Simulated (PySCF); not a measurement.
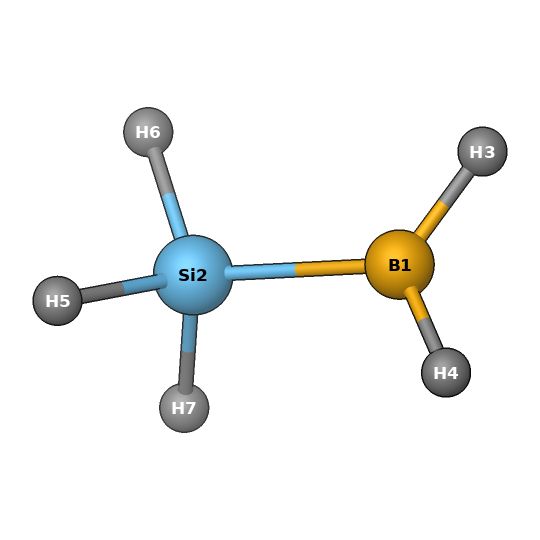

Computed geometry: GFN2-xTB optimisation. No frequency run is at hand to confirm it as a minimum. Method: delta-SCF UKS SCAN, pcX-2 on the ionised atom, pcseg-1 elsewhere, spin-free X2C (PySCF 2.14.0).

Give the core-electron binding energies (to vacuum; p and d levels without spin–orbit splitting) of B1 1s, Si2 1s, Si2 2p.

| atom | level | binding energy (eV) |
| --- | --- | --- |
| B1 | 1s | 196.5 |
| Si2 | 1s | 1846.1 |
| Si2 | 2p | 106.7 |

The geometry is semi-empirical. Around B, Si such bond lengths and angles can be off by a tenth of an ångström or more and by several degrees, and values that hang on the shape move with them.

Cost: the PySCF run behind this (7 atoms in its input) took 5.1 s of wall time on one thread (processor not recorded).
